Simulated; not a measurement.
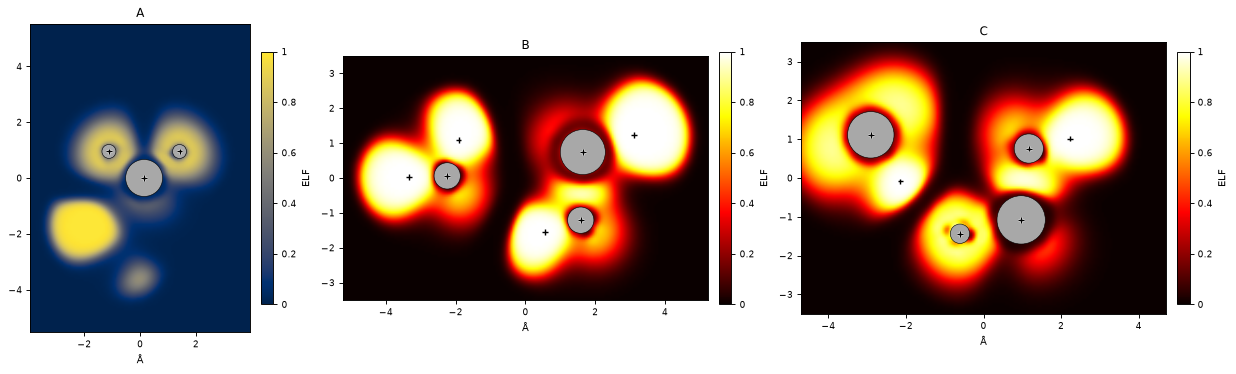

The ELF of 3 systems, each on a plane through atoms (crosses mark nuclei in the plane; grey discs cover the cores).

Level of theory: RKS PBE0-D4/def2-TZVPP.

System 1: F₃Si···HF···H₃Si, the plane of atoms F3, Si1 and F4. A transition-state structure; geometry: PBE0-D4/def2-TZVP.

```tsv
atom	x (Å)	y (Å)	z (Å)
Si	-0.8976	-0.9938	-0.0316
F	1.9795	-0.2310	-0.3310
F	-0.6898	-2.5404	-0.3062
F	-1.5708	-0.8874	1.3930
F	-1.9288	-0.4908	-1.1173
H	0.9228	-0.6814	-0.2457
Si	0.6434	1.0995	0.0856
H	1.3303	1.4077	1.3533
H	1.0004	1.8397	-1.1387
H	-0.7892	1.4780	0.3384
```

System 2: CH₆Ge···CH₄, the plane of atoms Ge1, C5 and H10. The reactant side of a reaction path; geometry: PBE0-D4/def2-TZVP; a saddle point, not a minimum.

```xyz
13

Ge   -0.9880   -1.4107   -0.0344
H    -0.0994   -1.5891   -1.2784
H    -1.7817   -2.7113    0.1882
H    -1.9868   -0.2714   -0.3056
C     0.1028   -1.0066    1.5339
H     1.5392    1.2023   -0.9877
C     0.7625    1.9549   -1.1228
H    -0.5313   -0.8800    2.4121
H     0.8043   -1.8195    1.7252
H     0.6675   -0.0877    1.3748
H     0.3239    2.2073   -0.1574
H     1.1987    2.8494   -1.5666
H    -0.0118    1.5624   -1.7812
```

System 3: CH₅FSi···HBr, the plane of atoms Si1, C5 and H8. The product side of a reaction path; geometry: PBE0-D4/def2-TZVP; a saddle point, not a minimum.

```xyz
10

Si   -0.8563   -0.5904    0.5956
Br    3.3466   -0.0822   -0.7885
H    -1.8229   -1.5321   -0.0199
H    -1.2735   -0.2622    1.9805
C    -0.6018    0.9242   -0.4357
H     2.3272   -0.7999   -0.0951
F     0.5472   -1.3851    0.7145
H    -1.5434    1.4738   -0.5247
H     0.1392    1.5887    0.0143
H    -0.2624    0.6652   -1.4410
```

> Which map belongs to which system?

Panel A is system 1, F₃Si···HF···H₃Si: the plane holds Si and F. Si–F (1.58 Å): the ELF peaks at about 0.85 in the valence shell of F, 0.6 Å from its nucleus, and is about 0.45 at the midpoint. Panel B is system 2, CH₆Ge···CH₄: the plane holds Ge, H and C. C7···Ge1 (3.95 Å): the ELF dips to about 0 between them: a weak contact between the two molecules. Panel C is system 3, CH₅FSi···HBr: the plane holds Si, Br, C, H and F. F7···H6 (2.04 Å): the ELF dips to about 0.05 between them.

Timing: 3 timed runs behind this (PBE0-D4/def2-TZVPP; inputs of 10 to 13 atoms) took 1.6 to 2.3 s of wall time each, on 8 threads of Arm Neoverse V1 or Arm Neoverse V2. Launch command: `dft run in.yaml --threads 8 --pin off --events-out ev --progress --plain --max-ram 19148MiB`. The hosts were shared, and the program was a development build.
